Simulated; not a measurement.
## MgTiTe3 (built on the sites of a database entry of BaTiO3), mode at Γ of 41.7i cm⁻¹, pattern of space group no. 8: energy from the parent against largest atomic shift, fitted and tested on a withheld row

System: MgTiTe3 (built on the sites of a database entry of BaTiO3), mode at Γ of 41.7i cm⁻¹, pattern of space group no. 8, 1 Mg, 1 Ti and 3 Te in the cell. Cell as run: a = 5.478, b = 5.478, c = 5.464 Å, angles 90.0, 90.0, 90.0°, 5 atoms. From the study “MgTiTe3 (built on the sites of a database entry of BaTiO3): a soft mode frozen in”.

Method: DFT PBE+D3(BJ), scalar-relativistic, plane waves, PAW. Settings shared by all rows: cutoff 420 eV, Methfessel-Paxton occupations, smearing width 0.2 eV. Each path keeps the symmetry of its pattern, so a lower phase may lie along a pattern not tried. Spin-orbit coupling is left out, which can matter for the heavy elements here. The starting cell was built on a prototype and not taken from a measurement, so the phase need not exist.

Computed values, one withheld:

```tsv
largest atomic shift (Å)	energy from the parent (meV/atom)
0	0.00
0.04	-0.25
0.08	-0.92
0.14	?
0.22	-3.45
0.32	-1.16
0.45	13.35
```

**Question.** What energy from the parent should the row at largest atomic shift = 0.14 Å hold? Fit a suitable law to the other rows.

**Law.** Measured from the parent, where it is zero, the energy is expanded in even powers of the amplitude, as for a mode whose two signs are alike. In symbols, E = c2 u² + c4 u⁴ + c6 u⁶, with energy from the parent in meV/atom.

**Fit.** Least squares on 5 rows gives c2 = -137.735, c4 = 1470.4 and c6 = -2294.78.

```tsv
largest atomic shift (Å)	computed	fit	computed − fit
0.04	-0.25	-0.217	-0.033
0.08	-0.92	-0.822	-0.098
0.22	-3.45	-3.482	0.032
0.32	-1.16	-1.150	-0.010
0.45	13.35	13.349	0.001
```

The quadratic term is negative, so the parent is unstable along this mode; the fit's minimum lies at u = 0.231 Å, 3.51 meV/atom down.

**Prediction.** At largest atomic shift = 0.14 Å the law predicts -2.152 meV/atom. The computed value is -2.28 meV/atom, 0.128 below the prediction. The row lies between fitted rows, so this is an interpolation. The miss is 2.6 times the rms residual of the fit, 0.049.

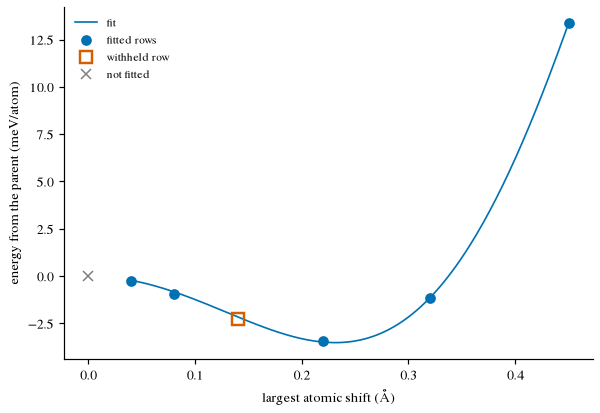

The rows, the fitted law and the withheld row.

Measured cost of this study's runs, whether or not they are used above (PBE+D3(BJ), MgTiTe3, 5 atoms, cutoff 420 eV), all on 8 threads of Arm Neoverse V2, shared host:

| run | k-mesh | runs | wall time |
| --- | --- | --- | --- |
| SCF | 4×4×4 | 1 | 1.2 s |
| cell relaxation | 6×6×6 | 1 | 51 s |
| cell relaxation | 8×8×8 | 2 | 32 to 36 s each |
| DFPT phonons | 8×8×8 | 1 | 1.9 min |
| SCF | 8×8×8 | 7 | 6.3 to 13 s each |

[Logs are printed without paths, hosts, clocks, repeated set-up lines and the standing remarks that a program may print on its own settings, such as how far it seeks lower states.]

[Hosts, paths, dates, database ids (printed as entryN), source tags and the programs' standing remarks are cut or masked in the printed files.]
